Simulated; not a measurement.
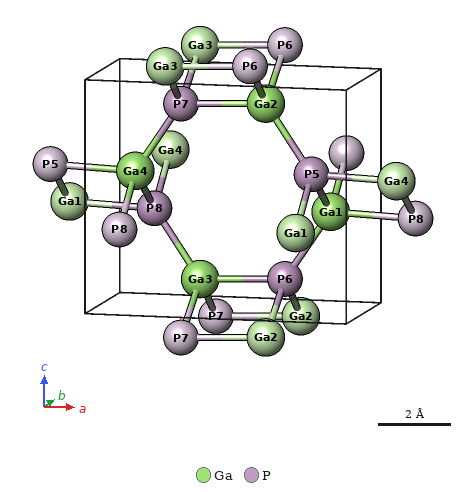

Figure 1. The structure (ball-and-stick view of the cell of the calculation, seen slightly off an axis; neighbours outside the cell are drawn fainter; atoms are numbered from 1 in the order of the input). Near neighbours in the crystal (not all of them lie inside the picture): Ga has 4 P at 2.35 to 2.44 Å; P has 4 Ga at 2.35 to 2.44 Å.

GaP: single-point calculation

GaP (Pnma, 8 atoms in the cell), computed with DFT, PBE, plane waves, PAW, no spin polarisation.

The structure was made by a generator, so it may or may not be a known phase. Figures and captions count atoms from 1; the log counts them from 0 in places.

**Output**
```
Engine: dft, aarch64-unknown-linux-gnu
Pseudopotentials: kind: paw
Pseudopotential: Ga, paw, valence charge 13, recommended cutoff 420 eV (normal), Ga.paw
Pseudopotential: P, paw, valence charge 5, recommended cutoff 420 eV (normal), P.paw
Functional definition: PBE
  parameter kappa = 0.804
  parameter beta = 0.06672455060314922
  exchange = pbe_x(kappa = kappa, mu = beta*pi^2/3)
  correlation = pbe_c(beta = beta)
Crystal: 8 atoms, lattice volume = 195.631 Å³
Basis set: ecut = 420 eV, 3815 PW (Γ), exchange–correlation on 108×54×90 points (8 copies of the dense FFT grid, shifted against one another)
Bands: 44, of which v1, the nominal top of the filled ones, is band 36 counted from 1 (35 counted from 0)
Symmetry: 8 space group operations
Space group: Pnma (ITA 62), of the structure as read, at distance tolerance 5.8e-5 Å
k-points: 45 of 128
Non-local potential: Ga, projectors of the file, l = 0: 2, l = 1: 2, l = 2: 3, l = 3: 1
Non-local potential: P, projectors of the file, l = 0: 2, l = 1: 2, l = 2: 2
PAW form: soft (Blöchl's): semilocal exchange-correlation on the pseudo side does not see the compensation charge
PAW one-centre angular grid: Ga, 590 points (default); XC on 64 Gauss nodes
PAW one-centre angular grid: P, 110 points (default); XC on 64 Gauss nodes
Initial density: superposition of atomic densities (neutral atoms: chi_scale 0, normalization atom), corrected by the library's trained network
Initial wavefunctions: pseudopotential atomic-orbital guess
Functional: x = pbe(κ = 0.804, μ = 0.2195149727645171), c = pbe(β = 0.06672455060314922)
SCF iter   1: F=—  HF=-18156.952458 eV  |F-HF|=—  |Δ(HF+E_count)|=         —  Δρ=1.41e-3  dr2=4.81e-3  ethr=1.77e-3  ⟨swp⟩=8.4  Hψ=9006  notcnv=0  defer=2
preconditioner: auto → Resta (q_TF=auto, 2.310 Å⁻¹)  ε∞=3.7  [insulator: Δε(μ)=1.022 eV  Ē_g=13.595 eV  σ=0.020 eV  W_gap=1.00  n_scr=38 (ndim 8)  ℏωp=22.5 eV  f_vac=0.140  D(μ)=0.00/eV (n_scr^D=0)  ε∞_Penn≈3.7]
SCF iter   2: F=—  HF=-18156.946064 eV  |F-HF|=—  |Δ(HF+E_count)|=   6.39e-3  Δρ=1.08e-3  dr2=1.87e-3  ethr=6.68e-6  ⟨swp⟩=2.8  Hψ=4398  notcnv=0  defer=142
SCF iter   3: F=—  HF=-18156.946310 eV  |F-HF|=—  |Δ(HF+E_count)|=   2.45e-4  Δρ=4.31e-4  dr2=6.47e-4  ethr=2.59e-6  ⟨swp⟩=2.0  Hψ=3062  notcnv=0  defer=97
automatic band count: iteration 3 solves 43 bands in place of 44: the levels show a gap, and the empty bands left out lie too high to hold charge; the band table lists the bands solved (type scf.n_extra_bands for more)
SCF iter   4: F=—  HF=-18156.946629 eV  |F-HF|=—  |Δ(HF+E_count)|=   3.19e-4  Δρ=1.77e-4  dr2=8.84e-5  ethr=8.99e-7  ⟨swp⟩=2.0  Hψ=2453  notcnv=0  defer=97
SCF iter   5: F=—  HF=-18156.946778 eV  |F-HF|=—  |Δ(HF+E_count)|=   1.49e-4  Δρ=8.80e-5  dr2=1.68e-5  ethr=1.23e-7  ⟨swp⟩=3.0  Hψ=3662  notcnv=0  defer=97
SCF iter   6: F=—  HF=-18156.946810 eV  |F-HF|=—  |Δ(HF+E_count)|=   3.21e-5  Δρ=1.33e-5  dr2=3.03e-7  ethr=2.34e-8  ⟨swp⟩=3.0  Hψ=3872  notcnv=0  defer=97
SCF iter   7: F=-18156.946811 eV  HF=-18156.946811 eV  |F-HF|=5.36e-8  |Δ(HF+E_count)|=   8.53e-7  Δρ=7.19e-6  dr2=6.42e-8  ethr=1.39e-10  ⟨swp⟩=10.8  Hψ=9452  notcnv=0
SCF 1 converged in 7 iterations: F = -18156.946811 eV  dr2 = 6.42e-8
  greatest PAW one-centre occupation: 0.994 electrons in one spin orbital (limit 2), on the Ga atom at site 2 (counted from 0), in its partial waves of l = 2
SCF converged after 7 iterations
Free energy (F): -18156.946811 eV
Harris-Foulkes:  -18156.946811 eV  (|F-HF|=5.36e-8)
Internal energy: -18156.946811 eV  (E = F + TS)
E sigma→0 (E₀):  -18156.946811 eV
Fermi energy:    5.616498 eV
--- Per-component energies (eV) ---
  E_band       = -374.714731
  E_kinetic    = 740.315244
  E_local      = -9989.410101  (includes V_loc(G=0)·N_el)
  E_nonlocal   = 1835.639772
  E_hartree    = 4594.159385
  E_xc         = -520.084780
  E_vxc        = -471.913216  (∫ρ·V_xc dr)
  E_paw        = -10234.335835  (= ΣΔE_a)
  E_vpaw       = -1677.680957  (= ΣTr[D̂ρ^β])
  E_aug_tail   = -0.000440  (compensation charges beyond the density's cutoff)
  E_ewald      = -4583.230056
  E_smearing   = -0.000000  (= −TS)
  E_closure    = -0.000000  (closes the sum)
  Σ components = -18156.946811   (vs F -18156.946811, Δ=0.00e0)
--- Forces (eV/Å), atoms counted from 1 ---
  atom   1  Ga    -0.00056670     0.00000000     0.00230170
  atom   2  Ga     0.00056670     0.00000000     0.00230170
  atom   3  Ga    -0.00056670     0.00000000    -0.00230170
  atom   4  Ga     0.00056670     0.00000000    -0.00230170
  atom   5  P      0.00316966     0.00000000    -0.00208978
  atom   6  P     -0.00316966     0.00000000    -0.00208978
  atom   7  P      0.00316966     0.00000000     0.00208978
  atom   8  P     -0.00316966     0.00000000     0.00208978
  max |Σ_I F_I| component: 0.00e0 eV/Å
--- Stress (GPa, compression-positive) ---
        0.019622       0.000000       0.000000
        0.000000       0.000369       0.000000
        0.000000       0.000000       0.027489
  P = ⅓ Tr σ = 0.0158 GPa (0.158 kbar)
--- Band table (eV; the first three rows and the last of 45) ---
  k-point 0: bands = ["-9.6178", "-9.5881", "-9.5181", "-9.5048", "-9.4976", "-9.4812", "-9.4809", "-9.4793", "-9.4699", "-9.4621", "-9.4549", "-9.4523", "-9.4463", "-9.4457", "-9.4261", "-9.4218", "-9.4009", "-9.4008", "-9.3773", "-9.3746", "-7.0527", "-5.8298", "-5.2245", "-4.2032", "-1.1410", "-1.1218", "0.8704", "1.1409", "1.6941", "2.3993", "3.5182", "3.8872", "4.4890", "4.5687", "4.6115", "5.1079", "6.4129", "6.5375", "6.8496", "7.8860", "8.3231", "9.0094", "9.1178"]
  k-point 1: bands = ["-9.6140", "-9.5931", "-9.5213", "-9.5131", "-9.4941", "-9.4755", "-9.4750", "-9.4750", "-9.4747", "-9.4586", "-9.4556", "-9.4542", "-9.4480", "-9.4475", "-9.4254", "-9.4224", "-9.4008", "-9.4004", "-9.3768", "-9.3749", "-6.9209", "-6.0862", "-5.0856", "-4.3231", "-1.5361", "-0.1393", "0.0426", "1.9937", "2.2039", "2.5299", "3.3072", "3.3122", "4.0307", "4.0776", "4.3177", "4.8839", "6.6033", "6.7651", "7.6646", "7.6820", "8.4412", "8.4997", "9.1995"]
  k-point 2: bands = ["-9.6041", "-9.6041", "-9.5218", "-9.5218", "-9.4850", "-9.4850", "-9.4697", "-9.4697", "-9.4649", "-9.4649", "-9.4545", "-9.4545", "-9.4502", "-9.4502", "-9.4239", "-9.4239", "-9.4005", "-9.4005", "-9.3758", "-9.3758", "-6.5570", "-6.5570", "-4.7162", "-4.7162", "-1.0661", "-1.0661", "1.6086", "1.6086", "2.7104", "2.7104", "2.8813", "2.8813", "3.6386", "3.6386", "4.4178", "4.4178", "6.7463", "6.7463", "7.7930", "7.7930", "8.7556", "8.7556", "9.9454"]
  k-point 44: bands = ["-9.5834", "-9.5834", "-9.5834", "-9.5834", "-9.4765", "-9.4765", "-9.4765", "-9.4765", "-9.4493", "-9.4493", "-9.4493", "-9.4493", "-9.4239", "-9.4239", "-9.4239", "-9.4239", "-9.3924", "-9.3924", "-9.3924", "-9.3924", "-4.9224", "-4.9224", "-4.9224", "-4.9224", "-1.1979", "-1.1979", "-1.1979", "-1.1979", "2.7161", "2.7161", "2.7161", "2.7161", "3.0855", "3.0855", "3.0855", "3.0855", "7.2623", "7.2623", "7.2623", "7.2623", "9.2763", "9.2763", "9.2763"]
```

This output came from the following input.

**Input file**
```yaml
crystal:
  lattice:
    - [7.5145756423, 0.0, 0.0]
    - [0.0, 3.9428002989, 0.0]
    - [0.0, 0.0, 6.6027924093]
  atoms:
    - { symbol: Ga, position: [0.840671966, 0.75, 0.404757256] }
    - { symbol: Ga, position: [0.659328034, 0.25, 0.904757256] }
    - { symbol: Ga, position: [0.340671966, 0.75, 0.095242744] }
    - { symbol: Ga, position: [0.159328034, 0.25, 0.595242744] }
    - { symbol: P, position: [0.8343702937, 0.25, 0.6099296618] }
    - { symbol: P, position: [0.6656297063, 0.75, 0.1099296618] }
    - { symbol: P, position: [0.3343702937, 0.25, 0.8900703382] }
    - { symbol: P, position: [0.1656297063, 0.75, 0.3900703382] }
basis:
  ecutwfc: 420
  xc_grid: 2
kpoints:
  mp_grid: { grid: [4, 8, 4] }
hamiltonian:
  xc: pbe
scf:
  occupations: { method: gaussian, width: 0.02 }
output:
  forces: true
  eigenvalues: true
  stress: true
```

Launched with:
```bash
dft run input.yaml --threads 1 --pin off --max-ram 2560MiB --backend cpu --events-out ev --progress --plain --runs-dir out
```

**Summary**

| quantity | value |
| --- | --- |
| outcome | converged |
| space group (tolerance 0.01 Å) | Pnma (62) |
| electrons treated | 72 |
| free energy | −18156.9468 eV |
| Fermi energy | 5.616 eV |
| gap on the k-point mesh | 1.02 eV |
| pressure | 0.02 GPa |
| largest force (length of the vector) | 0.004 eV/Å |
| hardware | 1 thread of Arm Neoverse V2, 24 GiB of memory available, shared host |
| wall time | 20 s |
| peak memory | 0.56 GiB |

**Notes**

Settings chosen away from the usual ones: basis.xc_grid set to 2.
